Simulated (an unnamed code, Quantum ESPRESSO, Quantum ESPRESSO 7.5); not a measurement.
## Band edges of Ga2S2, 1 layer under strain

Aim: band edges, gap and stiffness of Ga2S2, 1 layer under biaxial strain.

Method: plane-wave DFT, PBE, GBRV ultrasoft pseudopotentials (geometry by the unnamed code with PAW datasets; geometry under PBE), in Quantum ESPRESSO 7.5.

### 1. The structure

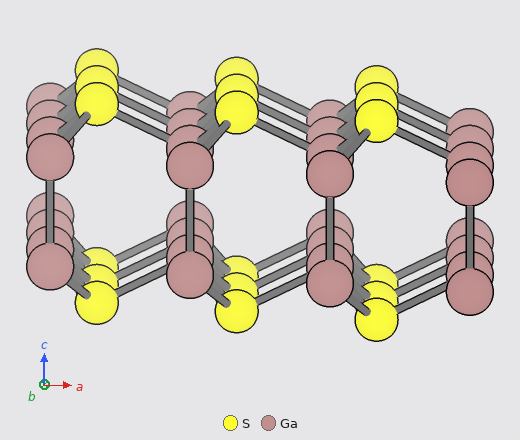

The cell as given, nearly edge on (sulfur yellow, gallium pink). 3×3×1 cells are drawn. Some periodic images of atoms are drawn too.

The cell holds 4 atoms: 2 S and 2 Ga. Its edges and angles: a = 3.588 Å, b = 3.588 Å, c = 19.439 Å, α = 90.0°, β = 90.0°, γ = 120.0°. It derives from Ga2S2. Vacuum lies along c.

Coordinates:

```cif
data_structure
_symmetry_space_group_name_H-M 'P 1'
_symmetry_Int_Tables_number 1
_cell_length_a 3.5880
_cell_length_b 3.5880
_cell_length_c 19.4388
_cell_angle_alpha 90.000
_cell_angle_beta 90.000
_cell_angle_gamma 120.000
_cell_volume 216.72
loop_
_atom_site_label
_atom_site_type_symbol
_atom_site_fract_x
_atom_site_fract_y
_atom_site_fract_z
_atom_site_occupancy
S1 S 0.33333 0.66667 0.38583 1
Ga2 Ga 0.00000 0.00000 0.43724 1
Ga3 Ga 0.00000 0.00000 0.56276 1
S4 S 0.33333 0.66667 0.61417 1
```

### 2. Geometry from the unnamed code

A relaxation in the unnamed code fixes the structure of this slab for the runs on it.

input.yaml reads:

```yaml
crystal:
  lattice:
    - [3.588, 0.0, 0.0]
    - [-1.794, 3.1072991488, 0.0]
    - [0.0, 0.0, 19.4387516104]
  atoms:
    - { symbol: S, position: [0.3333333333, 0.6666666667, 0.385827246] }
    - { symbol: Ga, position: [0.0, 0.0, 0.437238768] }
    - { symbol: Ga, position: [0.0, 0.0, 0.562761232] }
    - { symbol: S, position: [0.3333333333, 0.6666666667, 0.614172754] }
kpoints:
  mp_grid: { grid: [12, 12, 1] }
hamiltonian:
  xc: pbe
scf:
  occupations: { method: fermi_dirac, width: 0.05 }
  convergence: { dr2_threshold: 1.0e-08 }
efield:
  axis: 3
  dipole_correction: true
  ramp_position: 0.97
  ramp_width: 0.04
relax:
  f_tol: 0.01
  cell: { fix: [c, alpha, beta] }
output:
  write_potential: true
  write_density: true
  volumetric_format: npy
```

Started as:

```console
$ dft run input.yaml --threads 2 --pin off --max-ram 4096MiB --backend cpu --events-out ev --progress --plain --runs-dir out
```

Numbers of over 12 decimals in the logs are rounded to 6 here.

The program printed:

```text
Warning: relax.cell: scf.convergence.dr2_threshold = 1e-8 eV is looser than the 4e-10 eV advised for a relaxation that steers and ends on the stress (1e-10 eV for each atom of the cell: 4). What an SCF threshold leaves in a stress goes as its square root, and in the free energy as the threshold itself, and one threshold admits the most on a small cell: [figures from the program's tests cut] Set scf.convergence.dr2_threshold to 4e-10 eV or tighter. The threshold is an SCF's pass mark: one that does not reach it within its budget of iterations ends unconverged, or closes short of it on a stop that the run arms, and scf.convergence.dr2_threshold's page says what that costs each kind of run
Engine: dft, aarch64-unknown-linux-gnu
Pseudopotentials: kind: paw
Pseudopotential: S, paw, valence charge 6, recommended cutoff 420 eV (normal), S.paw
Pseudopotential: Ga, paw, valence charge 13, recommended cutoff 420 eV (normal), Ga.paw
Functional definition: PBE
  parameter kappa = 0.804
  parameter beta = 0.066725
  exchange = pbe_x(kappa = kappa, mu = beta*pi^2/3)
  correlation = pbe_c(beta = beta)
Crystal: 4 atoms, lattice volume = 216.722 Å³
Basis set: ecut = 420 eV, 4139 PW (Γ), exchange–correlation on 48×48×270 points (8 copies of the dense FFT grid, shifted against one another)
Bands: 23, of which v1, the nominal top of the filled ones, is band 19 counted from 1 (18 counted from 0)
Symmetry: 6 space group operations
k-points: 19 of 144 (time reversal used)
Non-local potential: S, projectors of the file, l = 0: 2, l = 1: 2, l = 2: 2
Non-local potential: Ga, projectors of the file, l = 0: 2, l = 1: 2, l = 2: 3, l = 3: 1
PAW form: soft (Blöchl's): semilocal exchange-correlation on the pseudo side does not see the compensation charge
PAW one-centre angular grid: S, 110 points (default); XC on 64 Gauss nodes
PAW one-centre angular grid: Ga, 590 points (default); XC on 64 Gauss nodes
Initial density: superposition of atomic densities (neutral atoms: chi_scale 0, normalization atom), corrected by the library's trained network
Initial wavefunctions: pseudopotential atomic-orbital guess
Functional: x = pbe(κ = 0.804, μ = 0.219515), c = pbe(β = 0.066725)
SCF iter   1: F=—  HF=-9372.688237 eV  |F-HF|=—  |Δ(HF+E_count)|=         —  Δρ=1.24e-3  dr2=5.14e-3  ethr=1.77e-3  p=0.000 e·Å  D=3.55e-4 V/Å  ΔV_dip=-0.01 eV  dr2_dipole=5.88e-7  V_vac-E_F(+/−)=4.82/4.83 eV  ⟨swp⟩=7.1  Hψ=2315  notcnv=0
efield: sawtooth ramp at fractional position 0.9700 (set: `efield.ramp_position`, or a place that a band, a saddle search or an elastic batch's reference lends), width 0.0400; the density the first Hamiltonian is built on has a dipole p = 0.000 e·Å; the dipole correction subtracts the counter field D = 3.55e-4 V/Å, which shifts the + side's vacuum level by -0.01 eV against the − side's; the planar-averaged density in the ramp window peaks in size at 4.3e-5 e/Å³
preconditioner: auto → Resta (q_TF=auto, 2.041 Å⁻¹)  ε∞=2.2  [insulator: Δε(μ)=2.273 eV  Ē_g=14.325 eV  σ=0.050 eV  W_gap=1.00  n_scr=18 (ndim 8)  ℏωp=15.5 eV  f_vac=0.599  D(μ)=0.00/eV (n_scr^D=0)  ε∞_Penn≈2.2  vacuum switching on, ρ_ref=1.5e-2 e/Å³]
SCF iter   2: F=—  HF=-9372.686009 eV  |F-HF|=—  |Δ(HF+E_count)|=   2.23e-3  Δρ=4.58e-4  dr2=5.02e-4  ethr=1.35e-5  p=0.000 e·Å  D=1.79e-5 V/Å  ΔV_dip=-0.00 eV  dr2_dipole=1.62e-7  V_vac-E_F(+/−)=4.79/4.79 eV  ⟨swp⟩=2.0  Hψ=934  notcnv=0
SCF iter   3: F=—  HF=-9372.686502 eV  |F-HF|=—  |Δ(HF+E_count)|=   4.93e-4  Δρ=2.34e-4  dr2=9.32e-5  ethr=1.32e-6  p=0.000 e·Å  D=9.64e-5 V/Å  ΔV_dip=-0.00 eV  dr2_dipole=1.54e-7  V_vac-E_F(+/−)=4.79/4.79 eV  ⟨swp⟩=3.0  Hψ=815  notcnv=0
SCF iter   4: F=—  HF=-9372.686952 eV  |F-HF|=—  |Δ(HF+E_count)|=   4.50e-4  Δρ=5.92e-5  dr2=8.40e-6  ethr=2.45e-7  p=-0.000 e·Å  D=-1.34e-4 V/Å  ΔV_dip=0.00 eV  dr2_dipole=6.22e-7  V_vac-E_F(+/−)=4.78/4.78 eV  ⟨swp⟩=3.3  Hψ=896  notcnv=0
SCF iter   5: F=—  HF=-9372.686988 eV  |F-HF|=—  |Δ(HF+E_count)|=   3.62e-5  Δρ=2.33e-5  dr2=2.88e-6  ethr=2.21e-8  p=0.000 e·Å  D=1.37e-4 V/Å  ΔV_dip=-0.00 eV  dr2_dipole=8.74e-7  V_vac-E_F(+/−)=4.78/4.78 eV  ⟨swp⟩=2.0  Hψ=798  notcnv=0
SCF iter   6: F=—  HF=-9372.686988 eV  |F-HF|=—  |Δ(HF+E_count)|=   2.68e-7  Δρ=1.19e-5  dr2=8.44e-7  ethr=7.58e-9  p=-0.000 e·Å  D=-9.63e-5 V/Å  ΔV_dip=0.00 eV  dr2_dipole=2.69e-7  V_vac-E_F(+/−)=4.78/4.78 eV  ⟨swp⟩=2.1  Hψ=526  notcnv=0
SCF iter   7: F=—  HF=-9372.686989 eV  |F-HF|=—  |Δ(HF+E_count)|=   4.45e-7  Δρ=4.10e-6  dr2=6.25e-8  ethr=2.22e-9  p=-0.000 e·Å  D=-2.33e-5 V/Å  ΔV_dip=0.00 eV  dr2_dipole=5.32e-9  V_vac-E_F(+/−)=4.78/4.78 eV  ⟨swp⟩=2.9  Hψ=807  notcnv=0
SCF iter   8: F=-9372.686989 eV  HF=-9372.686989 eV  |F-HF|=5.58e-8  |Δ(HF+E_count)|=   2.28e-7  Δρ=1.59e-6  dr2=5.79e-9  ethr=2.63e-11  p=-0.000 e·Å  D=-1.37e-5 V/Å  ΔV_dip=0.00 eV  dr2_dipole=3.74e-10  V_vac-E_F(+/−)=4.78/4.78 eV  ⟨swp⟩=9.3  Hψ=3262  notcnv=0
SCF 1 converged in 8 iterations: F = -9372.686989 eV  dr2 = 5.79e-9
  greatest PAW one-centre occupation: 0.994 electrons in one spin orbital (limit 2), on the Ga atom at site 2 (counted from 0), in its partial waves of l = 2
relax step   1: F+E_penalty+E_count = -9372.68698887 eV  Δ(F+E_penalty+E_count) = +0.000e0 eV  max|allowed force component| = 9.173e-1 eV/Å  Δτ_max = 0.0000 Å  P = +1.883 GPa  Ω = 216.722 Å³  fix = [c, alpha, beta]  reactions: c +1.836 GPa  (8 SCF iters, accepted)
Crystal: 4 atoms, lattice volume = 216.844 Å³
Initial density: handed on by an earlier stage of this run
Initial wavefunctions: those handed on with the density
iter 1 solved again at ethr=1.12e-4 eV; its pass at ethr=3.10e-3 eV (dr2=4.27e-2 eV) is discarded
SCF iter   1: F=—  HF=-9372.792128 eV  |F-HF|=—  |Δ(HF+E_count)|=         —  Δρ=3.30e-3  dr2=3.94e-2  ethr=1.12e-4  p=-0.000 e·Å  D=-1.11e-5 V/Å  ΔV_dip=0.00 eV  dr2_dipole=2.93e-10  V_vac-E_F(+/−)=4.86/4.86 eV  ⟨swp⟩=1.3  Hψ=2612  notcnv=0
efield: sawtooth ramp at fractional position 0.9700 (set: `efield.ramp_position`, or a place that a band, a saddle search or an elastic batch's reference lends), width 0.0400; the density the first Hamiltonian is built on has a dipole p = -0.000 e·Å; the dipole correction subtracts the counter field D = -1.11e-5 V/Å, which shifts the + side's vacuum level by +0.00 eV against the − side's; the planar-averaged density in the ramp window peaks in size at 9.6e-6 e/Å³
[...]
SCF iter   8: F=-9372.794278 eV  HF=-9372.794278 eV  |F-HF|=1.04e-9  |Δ(HF+E_count)|=   2.78e-9  Δρ=5.93e-7  dr2=5.31e-10  ethr=2.63e-11  p=-0.000 e·Å  D=-8.75e-6 V/Å  ΔV_dip=0.00 eV  dr2_dipole=1.82e-11  V_vac-E_F(+/−)=4.97/4.97 eV  ⟨swp⟩=8.1  Hψ=3039  notcnv=0
SCF 3 converged in 8 iterations: F = -9372.794278 eV  dr2 = 5.31e-10
  greatest PAW one-centre occupation: 0.995 electrons in one spin orbital (limit 2), on the Ga atom at site 2 (counted from 0), in its partial waves of l = 2
relax step   3: F+E_penalty+E_count = -9372.79427756 eV  Δ(F+E_penalty+E_count) = -1.053e-2 eV  max|allowed force component| = 2.180e-2 eV/Å  Δτ_max = 0.0017 Å  P = +0.109 GPa  Ω = 220.671 Å³  energy of the carried Pulay correction = -3.219e-4 eV  fix = [c, alpha, beta]  reactions: c +0.031 GPa  (8 SCF iters, accepted)
[...]
relax step   4: F+E_penalty+E_count = -9372.79463903 eV  Δ(F+E_penalty+E_count) = -3.615e-4 eV  max|allowed force component| = 1.315e-3 eV/Å  Δτ_max = 0.0016 Å  P = +0.006 GPa  Ω = 221.660 Å³  energy of the carried Pulay correction = -4.016e-4 eV  fix = [c, alpha, beta]  reactions: c +0.004 GPa  (7 SCF iters, accepted)
Basis set: ecut = 420 eV, 4277 PW (Γ), exchange–correlation on 50×50×270 points (8 copies of the dense FFT grid, shifted against one another)
Initial wavefunctions: pseudopotential atomic-orbital guess (no wavefunctions were taken with the density)
iter 1 solved again at ethr=1.01e-7 eV; its pass at ethr=3.10e-3 eV (dr2=3.84e-5 eV) is discarded
SCF iter   1: F=—  HF=-9372.789461 eV  |F-HF|=—  |Δ(HF+E_count)|=         —  Δρ=2.49e-4  dr2=3.18e-6  ethr=1.01e-7  p=-0.000 e·Å  D=-8.26e-6 V/Å  ΔV_dip=0.00 eV  dr2_dipole=1.27e-12  V_vac-E_F(+/−)=4.99/4.99 eV  ⟨swp⟩=4.1  Hψ=3932  notcnv=0
efield: sawtooth ramp at fractional position 0.9700 (set: `efield.ramp_position`, or a place that a band, a saddle search or an elastic batch's reference lends), width 0.0400; the density the first Hamiltonian is built on has a dipole p = -0.000 e·Å; the dipole correction subtracts the counter field D = -8.26e-6 V/Å, which shifts the + side's vacuum level by +0.00 eV against the − side's; the planar-averaged density in the ramp window peaks in size at 9.5e-6 e/Å³
preconditioner: auto → Resta (q_TF=auto, 2.033 Å⁻¹)  ε∞=2.2  [insulator: Δε(μ)=2.366 eV  Ē_g=14.043 eV  σ=0.050 eV  W_gap=1.00  n_scr=30 (ndim 8)  ℏωp=15.4 eV  f_vac=0.591  D(μ)=0.00/eV (n_scr^D=0)  ε∞_Penn≈2.2  vacuum switching on, ρ_ref=1.4e-2 e/Å³]
SCF iter   2: F=—  HF=-9372.793082 eV  |F-HF|=—  |Δ(HF+E_count)|=   3.62e-3  Δρ=1.25e-4  dr2=9.94e-7  ethr=8.36e-9  p=-0.000 e·Å  D=-8.58e-6 V/Å  ΔV_dip=0.00 eV  dr2_dipole=2.13e-11  V_vac-E_F(+/−)=4.99/4.99 eV  ⟨swp⟩=3.9  Hψ=957  notcnv=0
SCF iter   3: F=—  HF=-9372.794906 eV  |F-HF|=—  |Δ(HF+E_count)|=   1.82e-3  Δρ=2.14e-5  dr2=3.69e-7  ethr=2.62e-9  p=-0.000 e·Å  D=-5.69e-6 V/Å  ΔV_dip=0.00 eV  dr2_dipole=2.44e-10  V_vac-E_F(+/−)=4.98/4.98 eV  ⟨swp⟩=3.2  Hψ=847  notcnv=0
SCF iter   4: F=—  HF=-9372.795020 eV  |F-HF|=—  |Δ(HF+E_count)|=   1.13e-4  Δρ=2.76e-6  dr2=6.16e-9  ethr=2.63e-11  p=-0.000 e·Å  D=-9.58e-6 V/Å  ΔV_dip=0.00 eV  dr2_dipole=1.27e-10  V_vac-E_F(+/−)=4.98/4.98 eV  ⟨swp⟩=10.3  Hψ=4068  notcnv=0
SCF iter   5: F=-9372.795024 eV  HF=-9372.795024 eV  |F-HF|=2.69e-7  |Δ(HF+E_count)|=   4.32e-6  Δρ=6.48e-7  dr2=1.45e-9  ethr=1.62e-11  p=-0.000 e·Å  D=-6.00e-6 V/Å  ΔV_dip=0.00 eV  dr2_dipole=1.73e-10  V_vac-E_F(+/−)=4.98/4.98 eV  ⟨swp⟩=6.5  Hψ=3085  notcnv=0
SCF 5 converged in 5 iterations: F = -9372.795024 eV  dr2 = 1.45e-9
relax step   5: F+E_penalty+E_count = -9372.79502442 eV  Δ(F+E_penalty+E_count) = -3.854e-4 eV  max|allowed force component| = 1.243e-3 eV/Å  Δτ_max = 0.0000 Å  P = +0.005 GPa  Ω = 221.660 Å³  fix = [c, alpha, beta]  reactions: c +0.003 GPa  stress off target by 5.98e-3 GPa on what of the cell is left free  SCF on the basis re-selected at this cell (its energy is not comparable with the rows above)  (5 SCF iters)
basis re-selected at this cell: Δ(F+E_penalty+E_count) = -3.854e-4 eV, ΔP = -0.001 GPa vs the last step (what re-selecting the basis moved, of the pressure what is left beyond the Pulay correction that the steps carried, after the strain that the cell walked since its last selection, with what the two solves' SCF thresholds leave and, on support functions, any second-order correction that the steps lacked; it is no measure of the basis error at this ecutwfc). The dense FFT grid was sized anew with the basis: this SCF ran on 25×25×135 points, the steps before it on 24×24×135, so part of this shift can come from that change (see relax.cell in the input reference). [rest of the remark cut]
WARN: The input density's exchange-correlation potential varies sharply where the density is thin. Do not read a vacuum level from v_tot or v_xc, or from such a field of the output density. On a cell that repeats whose density bears no net charge and no dipole along the vacuum's axis use v_es (v_loc + v_h of the components); under efield.dipole_correction with no amplitude use v_es + v_field, which holds any external [...]
SCF converged after 5 iterations
Free energy (F): -9372.795024 eV
Harris-Foulkes:  -9372.795024 eV  (|F-HF|=2.69e-7)
Internal energy: -9372.795024 eV  (E = F + TS)
E sigma→0 (E₀):  -9372.795024 eV
Fermi energy:    -0.346322 eV
Dipole field:    D = -0.000023 V/Å  (p = -0.000028 e·Å, saw-weighted, corrected)
Work function:   Φ+ = 4.9852 eV   Φ− = 4.9848 eV
Levels:          The Fermi level and band energies are counted from a zero that moves with the ramp; work functions are not
--- Per-component energies (eV) ---
  E_band       = -432.447338
  E_kinetic    = 442.661403
  E_local      = -22205.526327  (includes V_loc(G=0)·N_el)
  E_nonlocal   = 907.639918
  E_hartree    = 10773.066685
  E_xc         = -330.956450
  E_vxc        = -288.885658  (∫ρ·V_xc dr)
  E_paw        = -5179.514202  (= ΣΔE_a)
  E_vpaw       = -834.474408  (= ΣTr[D̂ρ^β])
  E_aug_tail   = -0.000206  (compensation charges beyond the density's cutoff)
  E_efield     = 0.000000  (sawtooth field / dipole correction)
  E_vefield    = 0.000168  (∫n·V_field dr)
  E_ewald      = 6219.834155
  E_smearing   = -0.000000  (= −TS)
  E_closure    = -0.000000  (closes the sum)
  Σ components = -9372.795024   (vs F -9372.795024, Δ=0.00e0)
--- Forces (eV/Å), atoms counted from 1 ---
  atom   1  S      0.00000000    -0.00000000    -0.00120773
  atom   2  Ga    -0.00000000     0.00000000     0.00080554
  atom   3  Ga     0.00000000     0.00000000    -0.00083733
  atom   4  S      0.00000000    -0.00000000     0.00124380
  max |Σ_I F_I| component: 4.28e-6 eV/Å
--- Stress (GPa, compression-positive) ---
        0.005978       0.000000      -0.000000
        0.000000       0.005978       0.000000
       -0.000000       0.000000       0.002589
  P = ⅓ Tr σ = 0.0048 GPa (0.048 kbar)
--- Band table (eV; the first three rows and the last of 19) ---
  k-point 0: bands = [... 15 lower, -2.5140, -2.4182, -2.4182, -1.7006, 0.7726, 1.8692, 3.6546, 3.6546]
  k-point 1: bands = [... 15 lower, -2.8820, -2.6218, -2.5137, -1.6310, 1.1708, 2.2432, 3.3257, 3.7866]
  k-point 2: bands = [... 15 lower, -3.6375, -2.8918, -2.7554, -1.5993, 1.7301, 2.1918, 3.5029, 4.0689]
  k-point 18: bands = [... 15 lower, -5.3002, -3.7695, -3.1531, -2.9435, 1.1724, 2.1642, 3.3681, 4.1992]
--- Relaxed structure (4 steps of the walk, 4 accepted, 1 SCFs on fresh bases) ---
  F+E_penalty+E_count = -9372.79502442 eV   max|allowed force component| = 1.243e-3 eV/Å   (the final SCF, on the basis selected at the relaxed cell)
  cell:  # Å, volume = 221.6601 Å³
    - [3.628643, 0.0, 0]
    - [-1.814321, 3.142497, 0]
    - [0, 0, 19.4387516104]
  atoms:
    - { symbol: S, position: [0.333333, 0.666667, 0.380703] }
    - { symbol: Ga, position: [0, -3.7007434155248937e-17, 0.436434] }
    - { symbol: Ga, position: [0, -3.7007434155248937e-17, 0.563566] }
    - { symbol: S, position: [0.333333, 0.666667, 0.619297] }
```

Run time: 25 s. Hardware: 2 threads of Arm Neoverse V1, shared host; peak memory 0.45 GiB; 48 s of CPU time.

The steps of the relaxation:

```
step  energy less that of the first step (eV)  largest force component (eV/Å)  pressure (GPa)  volume (Å³)
   1                                   0.0000                          0.9173            1.88       216.72
   2                                  -0.0968                          0.1550            0.59       216.84
   3                                  -0.1073                          0.0218            0.11       220.67
   4                                  -0.1076                          0.0013            0.01       221.66
  5*                                  -0.1080                          0.0012            0.00       221.66
```

Relaxation steps marked * repeat the geometry before them on a plane-wave basis chosen anew for their cell, so energy and pressure can jump there.

Forces are held to the 6 operations that the run works with; a distortion that breaks them can't arise in this run.

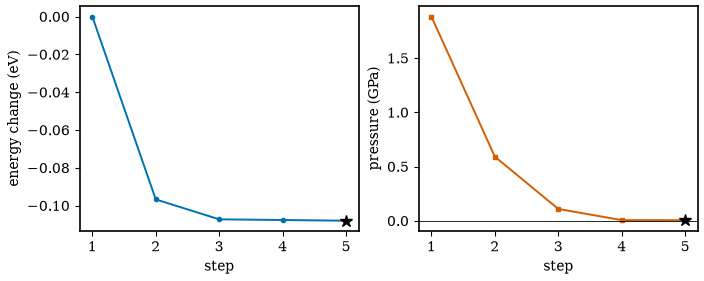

Energy and pressure along the relaxation. Stars mark steps on a basis chosen anew.

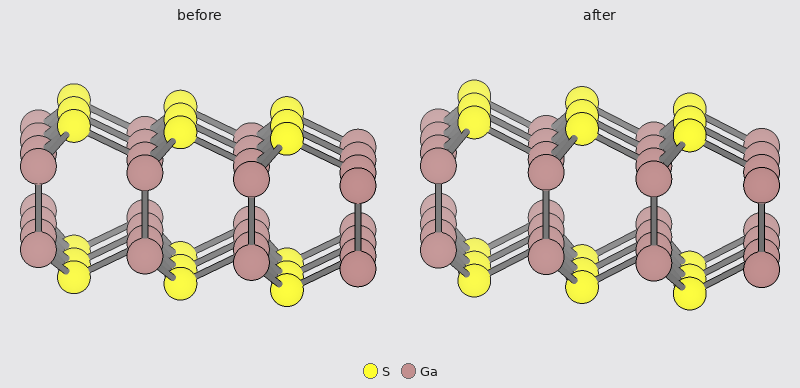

Before and after, at one scale.

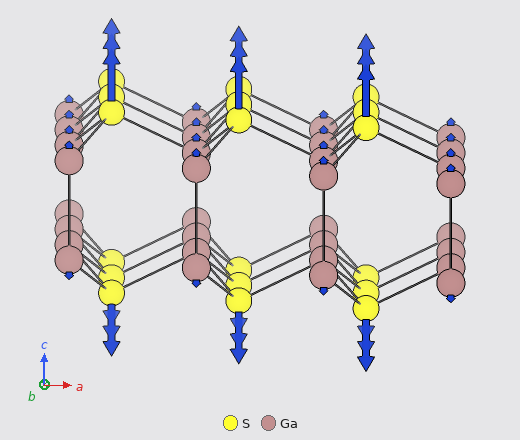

Displacements in the relaxation, exaggerated, measured against the changing cell; the longest in the cell stands for 0.10 Å. 3×3×1 cells are drawn. Some periodic images of atoms are drawn too.

```
cell as run  before  after  change
      a (Å)   3.588  3.629  +1.1 %
      b (Å)   3.588  3.629  +1.1 %
```

The atoms that moved most (Å, along periodic axes as changes of fractional coordinates times the final cell, across vacuum about the mean position):

```
atom     dx     dy      dz  length
  S1  0.000  0.000  -0.100   0.100
  S4  0.000  0.000   0.100   0.100
 Ga3  0.000  0.000   0.016   0.016
 Ga2  0.000  0.000  -0.016   0.016
```

The relaxed structure:

```xyz
4
Lattice="3.6286 0.0000 0.0000 -1.8143 3.1425 0.0000 0.0000 0.0000 19.4388" Properties=species:S:1:pos:R:3
S     0.0000    2.0950    7.4004
Ga    0.0000    0.0000    8.4837
Ga    0.0000    0.0000   10.9550
S     0.0000    2.0950   12.0384
```

Read from the output:

* free energy: -9372.7950 eV
* Fermi energy: -0.3463 eV
* gap by band count: 2.367 eV
* symmetry operations: 6
* dipole along the normal: -2.79e-5 e·Å
* vacuum level at the upper face over a Fermi level inside the gap: 4.985 eV
* vacuum level at the lower face over a Fermi level inside the gap: 4.985 eV

(Continued in part 2 of 2.)

[Logs are printed without paths, hosts, clocks, repeated set-up lines and the standing remarks that a program may print on its own settings, such as how far it seeks lower states.]

[Hosts, paths, dates, database ids (printed as entryN), source tags and the programs' standing remarks are cut or masked in the printed files.]

[Maps of the electrostatic potential energy from the unnamed code leave out the sawtooth potential of an applied field or a dipole correction, so their vacuum need not be flat; planar profiles and work functions include it.]
